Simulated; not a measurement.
ZrNH$_{5}$O$_{3}$: molecular dynamics (part 1 of 4)

System: ZrNH$_{5}$O$_{3}$.
Method: RKS r2SCAN-D4/def2-SVP.

It belongs to a series of runs on one base structure; here: dynamics from the start. Figures and captions count atoms from 1; the log counts them from 0 in places.

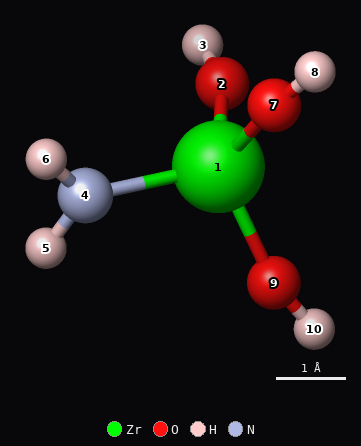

*The input geometry (ball-and-stick view, seen at a tilt; atoms are numbered from 1 in the order of the input). Sticks mark near contacts.*

**Input file**
```yaml
crystal:
  periodic: [false, false, false]
  atoms:
    - { symbol: Zr, position_ang: [-0.167848, -0.116047, 0.007473] }
    - { symbol: O, position_ang: [-0.32174, 0.057315, 1.936708] }
    - { symbol: H, position_ang: [-0.083125, 0.161649, 2.858697] }
    - { symbol: "N", position_ang: [1.790444, -0.013849, -0.585615] }
    - { symbol: H, position_ang: [2.433777, -0.799406, -0.675605] }
    - { symbol: H, position_ang: [2.298654, 0.834041, -0.834376] }
    - { symbol: O, position_ang: [-1.072456, 1.385126, -0.818915] }
    - { symbol: H, position_ang: [-1.712464, 2.054038, -1.065247] }
    - { symbol: O, position_ang: [-0.807983, -1.871038, -0.507096] }
    - { symbol: H, position_ang: [-1.327559, -2.669629, -0.606824] }
basis:
  gaussian: { orbitals: def2-SVP }
hamiltonian:
  xc: r2scan
  dispersion: d4
md:
  timestep: 0.5
  n_steps: 150
  ensemble: nve
  temperature: 700.0
  initial_velocities: maxwell_boltzmann
  seed: 510323
```

Run on 2 threads of Arm Neoverse V2, 24 GiB of memory available, shared host.

Launch command:
```bash
dft run input.yaml --threads 2 --pin off --max-ram 3072MiB --backend cpu --events-out ev --progress --plain --runs-dir out
```

**What the program printed**
```
Engine: dft, aarch64-unknown-linux-gnu
Functional definition: r2SCAN
  parameter k0 = 0.174
  parameter k1 = 0.065
  parameter a1 = 4.9479
  exchange = r2scan_x(k0 = k0, k1 = k1, a1 = a1)
  correlation = r2scan_c
1169 factors; their error is unknown
mean field evaluation 1: about -8967.9300 eV, gradient 1.1e2 eV
mean field evaluation 2: about -8853.0288 eV, gradient 2.5e2 eV
mean field evaluation 4: about -8989.8630 eV, gradient 1.2e1 eV
mean field evaluation 8: about -8990.2095 eV, gradient 2.9e-1 eV
mean field evaluation 16: about -8990.1779 eV, gradient 5.1e-5 eV
mean field -8990.17787860 eV, -330.3829432770 hartree, gradient 1.7e-5 eV, S^2 0.000000; 0 other end points of the search recorded, 0 dependent functions left out
the calculation of the forces begins
reference -8990.17791371 eV, -330.3829445675 hartree; 24, 24 occupied and 88, 88 virtual orbitals, 1169 factors
md step     0: t =     0.00 fs  T =   700.0 K  F+E_penalty+E_count = -8990.22660758 eV  E_kin = 0.723856 eV  conserved = -8989.50275159 eV  (28 SCF iters)
these checks for a lower state are left out or cut short: starts, cluster_reference, orbital_swaps, neighbouring_geometries, increment
1169 factors; their error is unknown
mean field -8990.16587005 eV, -330.3825019711 hartree, gradient 2.1e-5 eV, S^2 0.000000; 0 other end points of the search recorded, 0 dependent functions left out
the calculation of the forces begins
reference -8990.16590515 eV, -330.3825032610 hartree; 24, 24 occupied and 88, 88 virtual orbitals, 1169 factors
md step     1: t =     0.50 fs  T =   688.7 K  F+E_penalty+E_count = -8990.21464460 eV  E_kin = 0.712208 eV  conserved = -8989.50243648 eV  (30 SCF iters, 3 dispersion substeps)
[... from here on the SCF iterations and repeated set-up lines of each step are left out, up to the last step ...]
md step     2: t =     1.00 fs  T =   660.1 K  F+E_penalty+E_count = -8990.18415969 eV  E_kin = 0.682635 eV  conserved = -8989.50152441 eV  (29 SCF iters, 3 dispersion substeps)
md step     3: t =     1.50 fs  T =   627.5 K  F+E_penalty+E_count = -8990.14935540 eV  E_kin = 0.648838 eV  conserved = -8989.50051756 eV  (29 SCF iters, 3 dispersion substeps)
md step     4: t =     2.00 fs  T =   605.1 K  F+E_penalty+E_count = -8990.12577540 eV  E_kin = 0.625743 eV  conserved = -8989.50003284 eV  (30 SCF iters, 3 dispersion substeps)
md step     5: t =     2.50 fs  T =   600.3 K  F+E_penalty+E_count = -8990.12107158 eV  E_kin = 0.620744 eV  conserved = -8989.50032802 eV  (30 SCF iters, 3 dispersion substeps)
md step     6: t =     3.00 fs  T =   609.3 K  F+E_penalty+E_count = -8990.13112265 eV  E_kin = 0.630016 eV  conserved = -8989.50110675 eV  (30 SCF iters, 3 dispersion substeps)
md step     7: t =     3.50 fs  T =   621.3 K  F+E_penalty+E_count = -8990.14425906 eV  E_kin = 0.642426 eV  conserved = -8989.50183326 eV  (30 SCF iters, 3 dispersion substeps)
md step     8: t =     4.00 fs  T =   625.7 K  F+E_penalty+E_count = -8990.14921959 eV  E_kin = 0.647059 eV  conserved = -8989.50216030 eV  (30 SCF iters, 3 dispersion substeps)
md step     9: t =     4.50 fs  T =   617.5 K  F+E_penalty+E_count = -8990.14061787 eV  E_kin = 0.638561 eV  conserved = -8989.50205681 eV  (30 SCF iters, 3 dispersion substeps)
md step    10: t =     5.00 fs  T =   597.7 K  F+E_penalty+E_count = -8990.11975364 eV  E_kin = 0.618085 eV  conserved = -8989.50166880 eV  (30 SCF iters, 3 dispersion substeps)
md step    11: t =     5.50 fs  T =   571.9 K  F+E_penalty+E_count = -8990.09252681 eV  E_kin = 0.591360 eV  conserved = -8989.50116719 eV  (30 SCF iters, 3 dispersion substeps)
md step    12: t =     6.00 fs  T =   547.3 K  F+E_penalty+E_count = -8990.06669817 eV  E_kin = 0.565993 eV  conserved = -8989.50070493 eV  (30 SCF iters, 3 dispersion substeps)
md step    13: t =     6.50 fs  T =   530.8 K  F+E_penalty+E_count = -8990.04931306 eV  E_kin = 0.548874 eV  conserved = -8989.50043928 eV  (30 SCF iters, 3 dispersion substeps)
md step    14: t =     7.00 fs  T =   525.7 K  F+E_penalty+E_count = -8990.04415950 eV  E_kin = 0.543641 eV  conserved = -8989.50051843 eV  (30 SCF iters, 3 dispersion substeps)
md step    15: t =     7.50 fs  T =   530.5 K  F+E_penalty+E_count = -8990.04959679 eV  E_kin = 0.548615 eV  conserved = -8989.50098186 eV  (30 SCF iters, 3 dispersion substeps)
md step    16: t =     8.00 fs  T =   538.2 K  F+E_penalty+E_count = -8990.05821422 eV  E_kin = 0.556567 eV  conserved = -8989.50164768 eV  (30 SCF iters, 3 dispersion substeps)
md step    17: t =     8.50 fs  T =   539.3 K  F+E_penalty+E_count = -8990.05982895 eV  E_kin = 0.557695 eV  conserved = -8989.50213362 eV  (30 SCF iters, 3 dispersion substeps)
md step    18: t =     9.00 fs  T =   527.2 K  F+E_penalty+E_count = -8990.04729605 eV  E_kin = 0.545208 eV  conserved = -8989.50208777 eV  (30 SCF iters, 3 dispersion substeps)
md step    19: t =     9.50 fs  T =   503.0 K  F+E_penalty+E_count = -8990.02161686 eV  E_kin = 0.520117 eV  conserved = -8989.50149969 eV  (30 SCF iters, 3 dispersion substeps)
md step    20: t =    10.00 fs  T =   474.9 K  F+E_penalty+E_count = -8989.99186918 eV  E_kin = 0.491078 eV  conserved = -8989.50079129 eV  (29 SCF iters, 3 dispersion substeps)
md step    21: t =    10.50 fs  T =   452.9 K  F+E_penalty+E_count = -8989.96887539 eV  E_kin = 0.468385 eV  conserved = -8989.50049072 eV  (29 SCF iters, 3 dispersion substeps)
md step    22: t =    11.00 fs  T =   441.6 K  F+E_penalty+E_count = -8989.95744922 eV  E_kin = 0.456698 eV  conserved = -8989.50075088 eV  (29 SCF iters, 3 dispersion substeps)
md step    23: t =    11.50 fs  T =   437.9 K  F+E_penalty+E_count = -8989.95406304 eV  E_kin = 0.452811 eV  conserved = -8989.50125155 eV  (30 SCF iters, 3 dispersion substeps)
md step    24: t =    12.00 fs  T =   435.0 K  F+E_penalty+E_count = -8989.95137628 eV  E_kin = 0.449808 eV  conserved = -8989.50156833 eV  (30 SCF iters, 3 dispersion substeps)
md step    25: t =    12.50 fs  T =   428.4 K  F+E_penalty+E_count = -8989.94449872 eV  E_kin = 0.442964 eV  conserved = -8989.50153455 eV  (30 SCF iters, 3 dispersion substeps)
md step    26: t =    13.00 fs  T =   418.2 K  F+E_penalty+E_count = -8989.93369153 eV  E_kin = 0.432421 eV  conserved = -8989.50127046 eV  (30 SCF iters, 3 dispersion substeps)
md step    27: t =    13.50 fs  T =   407.9 K  F+E_penalty+E_count = -8989.92278863 eV  E_kin = 0.421790 eV  conserved = -8989.50099873 eV  (30 SCF iters, 3 dispersion substeps)
md step    28: t =    14.00 fs  T =   401.3 K  F+E_penalty+E_count = -8989.91589649 eV  E_kin = 0.415021 eV  conserved = -8989.50087538 eV  (30 SCF iters, 3 dispersion substeps)
md step    29: t =    14.50 fs  T =   400.4 K  F+E_penalty+E_count = -8989.91493784 eV  E_kin = 0.414006 eV  conserved = -8989.50093164 eV  (30 SCF iters, 3 dispersion substeps)
md step    30: t =    15.00 fs  T =   404.2 K  F+E_penalty+E_count = -8989.91905300 eV  E_kin = 0.417949 eV  conserved = -8989.50110400 eV  (30 SCF iters, 3 dispersion substeps)
md step    31: t =    15.50 fs  T =   410.2 K  F+E_penalty+E_count = -8989.92549238 eV  E_kin = 0.424190 eV  conserved = -8989.50130205 eV  (30 SCF iters, 3 dispersion substeps)
md step    32: t =    16.00 fs  T =   415.4 K  F+E_penalty+E_count = -8989.93100718 eV  E_kin = 0.429545 eV  conserved = -8989.50146246 eV  (30 SCF iters, 3 dispersion substeps)
md step    33: t =    16.50 fs  T =   417.2 K  F+E_penalty+E_count = -8989.93294815 eV  E_kin = 0.431404 eV  conserved = -8989.50154413 eV  (31 SCF iters, 3 dispersion substeps)
md step    34: t =    17.00 fs  T =   414.5 K  F+E_penalty+E_count = -8989.93006855 eV  E_kin = 0.428578 eV  conserved = -8989.50149041 eV  (31 SCF iters, 3 dispersion substeps)
md step    35: t =    17.50 fs  T =   408.3 K  F+E_penalty+E_count = -8989.92342835 eV  E_kin = 0.422174 eV  conserved = -8989.50125390 eV  (30 SCF iters, 3 dispersion substeps)
md step    36: t =    18.00 fs  T =   402.3 K  F+E_penalty+E_count = -8989.91690214 eV  E_kin = 0.415980 eV  conserved = -8989.50092223 eV  (30 SCF iters, 3 dispersion substeps)
md step    37: t =    18.50 fs  T =   401.2 K  F+E_penalty+E_count = -8989.91558845 eV  E_kin = 0.414823 eV  conserved = -8989.50076593 eV  (30 SCF iters, 3 dispersion substeps)
md step    38: t =    19.00 fs  T =   406.8 K  F+E_penalty+E_count = -8989.92172932 eV  E_kin = 0.420712 eV  conserved = -8989.50101719 eV  (30 SCF iters, 3 dispersion substeps)
md step    39: t =    19.50 fs  T =   415.7 K  F+E_penalty+E_count = -8989.93143787 eV  E_kin = 0.429867 eV  conserved = -8989.50157096 eV  (30 SCF iters, 3 dispersion substeps)
md step    40: t =    20.00 fs  T =   420.0 K  F+E_penalty+E_count = -8989.93633251 eV  E_kin = 0.434304 eV  conserved = -8989.50202826 eV  (31 SCF iters, 3 dispersion substeps)
md step    41: t =    20.50 fs  T =   413.3 K  F+E_penalty+E_count = -8989.92940701 eV  E_kin = 0.427349 eV  conserved = -8989.50205767 eV  (31 SCF iters, 3 dispersion substeps)
md step    42: t =    21.00 fs  T =   394.9 K  F+E_penalty+E_count = -8989.91002560 eV  E_kin = 0.408380 eV  conserved = -8989.50164554 eV  (31 SCF iters, 3 dispersion substeps)
md step    43: t =    21.50 fs  T =   370.6 K  F+E_penalty+E_count = -8989.88430225 eV  E_kin = 0.383264 eV  conserved = -8989.50103866 eV  (31 SCF iters, 3 dispersion substeps)
md step    44: t =    22.00 fs  T =   349.0 K  F+E_penalty+E_count = -8989.86147407 eV  E_kin = 0.360931 eV  conserved = -8989.50054313 eV  (31 SCF iters, 3 dispersion substeps)
md step    45: t =    22.50 fs  T =   337.3 K  F+E_penalty+E_count = -8989.84917395 eV  E_kin = 0.348799 eV  conserved = -8989.50037448 eV  (31 SCF iters, 3 dispersion substeps)
md step    46: t =    23.00 fs  T =   337.9 K  F+E_penalty+E_count = -8989.84999432 eV  E_kin = 0.349395 eV  conserved = -8989.50059951 eV  (31 SCF iters, 3 dispersion substeps)
md step    47: t =    23.50 fs  T =   347.4 K  F+E_penalty+E_count = -8989.86037736 eV  E_kin = 0.359241 eV  conserved = -8989.50113651 eV  (31 SCF iters, 3 dispersion substeps)
md step    48: t =    24.00 fs  T =   357.9 K  F+E_penalty+E_count = -8989.87191208 eV  E_kin = 0.370132 eV  conserved = -8989.50178025 eV  (31 SCF iters, 3 dispersion substeps)
md step    49: t =    24.50 fs  T =   360.1 K  F+E_penalty+E_count = -8989.87462251 eV  E_kin = 0.372370 eV  conserved = -8989.50225246 eV  (30 SCF iters, 3 dispersion substeps)
md step    50: t =    25.00 fs  T =   347.2 K  F+E_penalty+E_count = -8989.86137366 eV  E_kin = 0.359080 eV  conserved = -8989.50229341 eV  (30 SCF iters, 3 dispersion substeps)
md step    51: t =    25.50 fs  T =   319.2 K  F+E_penalty+E_count = -8989.83188158 eV  E_kin = 0.330089 eV  conserved = -8989.50179293 eV  (31 SCF iters, 3 dispersion substeps)
md step    52: t =    26.00 fs  T =   283.7 K  F+E_penalty+E_count = -8989.79424842 eV  E_kin = 0.293330 eV  conserved = -8989.50091841 eV  (31 SCF iters, 3 dispersion substeps)
md step    53: t =    26.50 fs  T =   253.4 K  F+E_penalty+E_count = -8989.76215884 eV  E_kin = 0.262033 eV  conserved = -8989.50012555 eV  (31 SCF iters, 3 dispersion substeps)
md step    54: t =    27.00 fs  T =   239.7 K  F+E_penalty+E_count = -8989.74779795 eV  E_kin = 0.247864 eV  conserved = -8989.49993352 eV  (31 SCF iters, 3 dispersion substeps)
md step    55: t =    27.50 fs  T =   245.2 K  F+E_penalty+E_count = -8989.75405585 eV  E_kin = 0.253528 eV  conserved = -8989.50052744 eV  (31 SCF iters, 3 dispersion substeps)
md step    56: t =    28.00 fs  T =   261.4 K  F+E_penalty+E_count = -8989.77185308 eV  E_kin = 0.270305 eV  conserved = -8989.50154820 eV  (31 SCF iters, 3 dispersion substeps)
md step    57: t =    28.50 fs  T =   273.8 K  F+E_penalty+E_count = -8989.78550673 eV  E_kin = 0.283152 eV  conserved = -8989.50235507 eV  (31 SCF iters, 3 dispersion substeps)
md step    58: t =    29.00 fs  T =   270.6 K  F+E_penalty+E_count = -8989.78232949 eV  E_kin = 0.279817 eV  conserved = -8989.50251267 eV  (31 SCF iters, 3 dispersion substeps)
md step    59: t =    29.50 fs  T =   248.9 K  F+E_penalty+E_count = -8989.75939533 eV  E_kin = 0.257373 eV  conserved = -8989.50202275 eV  (30 SCF iters, 3 dispersion substeps)
md step    60: t =    30.00 fs  T =   215.3 K  F+E_penalty+E_count = -8989.72383045 eV  E_kin = 0.222630 eV  conserved = -8989.50120000 eV  (31 SCF iters, 3 dispersion substeps)
md step    61: t =    30.50 fs  T =   181.6 K  F+E_penalty+E_count = -8989.68818341 eV  E_kin = 0.187757 eV  conserved = -8989.50042681 eV  (31 SCF iters, 3 dispersion substeps)
md step    62: t =    31.00 fs  T =   159.1 K  F+E_penalty+E_count = -8989.66447471 eV  E_kin = 0.164484 eV  conserved = -8989.49999035 eV  (31 SCF iters, 3 dispersion substeps)
md step    63: t =    31.50 fs  T =   154.3 K  F+E_penalty+E_count = -8989.65955743 eV  E_kin = 0.159529 eV  conserved = -8989.50002806 eV  (31 SCF iters, 3 dispersion substeps)
md step    64: t =    32.00 fs  T =   166.6 K  F+E_penalty+E_count = -8989.67283377 eV  E_kin = 0.172308 eV  conserved = -8989.50052565 eV  (31 SCF iters, 3 dispersion substeps)
md step    65: t =    32.50 fs  T =   188.7 K  F+E_penalty+E_count = -8989.69647662 eV  E_kin = 0.195153 eV  conserved = -8989.50132381 eV  (31 SCF iters, 3 dispersion substeps)
md step    66: t =    33.00 fs  T =   208.8 K  F+E_penalty+E_count = -8989.71804855 eV  E_kin = 0.215917 eV  conserved = -8989.50213199 eV  (31 SCF iters, 3 dispersion substeps)
md step    67: t =    33.50 fs  T =   215.3 K  F+E_penalty+E_count = -8989.72520247 eV  E_kin = 0.222621 eV  conserved = -8989.50258190 eV  (31 SCF iters, 3 dispersion substeps)
md step    68: t =    34.00 fs  T =   202.2 K  F+E_penalty+E_count = -8989.71144662 eV  E_kin = 0.209076 eV  conserved = -8989.50237021 eV  (31 SCF iters, 3 dispersion substeps)
md step    69: t =    34.50 fs  T =   173.2 K  F+E_penalty+E_count = -8989.68063511 eV  E_kin = 0.179153 eV  conserved = -8989.50148218 eV  (31 SCF iters, 3 dispersion substeps)
md step    70: t =    35.00 fs  T =   141.7 K  F+E_penalty+E_count = -8989.64683241 eV  E_kin = 0.146486 eV  conserved = -8989.50034614 eV  (31 SCF iters, 3 dispersion substeps)
md step    71: t =    35.50 fs  T =   123.7 K  F+E_penalty+E_count = -8989.62755089 eV  E_kin = 0.127886 eV  conserved = -8989.49966502 eV  (31 SCF iters, 3 dispersion substeps)
md step    72: t =    36.00 fs  T =   128.9 K  F+E_penalty+E_count = -8989.63316934 eV  E_kin = 0.133263 eV  conserved = -8989.49990632 eV  (31 SCF iters, 3 dispersion substeps)
md step    73: t =    36.50 fs  T =   153.9 K  F+E_penalty+E_count = -8989.66004698 eV  E_kin = 0.159154 eV  conserved = -8989.50089267 eV  (31 SCF iters, 3 dispersion substeps)
md step    74: t =    37.00 fs  T =   184.9 K  F+E_penalty+E_count = -8989.69313697 eV  E_kin = 0.191177 eV  conserved = -8989.50196014 eV  (31 SCF iters, 3 dispersion substeps)
md step    75: t =    37.50 fs  T =   206.3 K  F+E_penalty+E_count = -8989.71585124 eV  E_kin = 0.213350 eV  conserved = -8989.50250174 eV  (31 SCF iters, 3 dispersion substeps)
md step    76: t =    38.00 fs  T =   209.9 K  F+E_penalty+E_count = -8989.71934999 eV  E_kin = 0.217016 eV  conserved = -8989.50233393 eV  (31 SCF iters, 3 dispersion substeps)
md step    77: t =    38.50 fs  T =   197.3 K  F+E_penalty+E_count = -8989.70568193 eV  E_kin = 0.204019 eV  conserved = -8989.50166318 eV  (31 SCF iters, 3 dispersion substeps)
md step    78: t =    39.00 fs  T =   178.0 K  F+E_penalty+E_count = -8989.68490419 eV  E_kin = 0.184048 eV  conserved = -8989.50085583 eV  (31 SCF iters, 3 dispersion substeps)
md step    79: t =    39.50 fs  T =   163.7 K  F+E_penalty+E_count = -8989.66947484 eV  E_kin = 0.169232 eV  conserved = -8989.50024273 eV  (31 SCF iters, 3 dispersion substeps)
md step    80: t =    40.00 fs  T =   163.4 K  F+E_penalty+E_count = -8989.66897990 eV  E_kin = 0.168951 eV  conserved = -8989.50002917 eV  (31 SCF iters, 3 dispersion substeps)
md step    81: t =    40.50 fs  T =   180.4 K  F+E_penalty+E_count = -8989.68677420 eV  E_kin = 0.186501 eV  conserved = -8989.50027278 eV  (31 SCF iters, 3 dispersion substeps)
md step    82: t =    41.00 fs  T =   210.9 K  F+E_penalty+E_count = -8989.71901169 eV  E_kin = 0.218125 eV  conserved = -8989.50088679 eV  (31 SCF iters, 3 dispersion substeps)
md step    83: t =    41.50 fs  T =   246.0 K  F+E_penalty+E_count = -8989.75607102 eV  E_kin = 0.254422 eV  conserved = -8989.50164884 eV  (31 SCF iters, 3 dispersion substeps)
md step    84: t =    42.00 fs  T =   274.6 K  F+E_penalty+E_count = -8989.78616063 eV  E_kin = 0.283920 eV  conserved = -8989.50224058 eV  (31 SCF iters, 3 dispersion substeps)
md step    85: t =    42.50 fs  T =   288.2 K  F+E_penalty+E_count = -8989.80034845 eV  E_kin = 0.297992 eV  conserved = -8989.50235637 eV  (31 SCF iters, 3 dispersion substeps)
md step    86: t =    43.00 fs  T =   285.6 K  F+E_penalty+E_count = -8989.79719582 eV  E_kin = 0.295307 eV  conserved = -8989.50188846 eV  (31 SCF iters, 3 dispersion substeps)
md step    87: t =    43.50 fs  T =   273.8 K  F+E_penalty+E_count = -8989.78418033 eV  E_kin = 0.283102 eV  conserved = -8989.50107798 eV  (31 SCF iters, 3 dispersion substeps)
md step    88: t =    44.00 fs  T =   264.4 K  F+E_penalty+E_count = -8989.77384535 eV  E_kin = 0.273415 eV  conserved = -8989.50042995 eV  (31 SCF iters, 3 dispersion substeps)
```

The r2SCAN-D4/def2-SVP dynamics run behind this (10 atoms in its input) took 11 min of wall time on 2 threads of Arm Neoverse V2. The machine was shared, so the time is rough. The program was a development build.
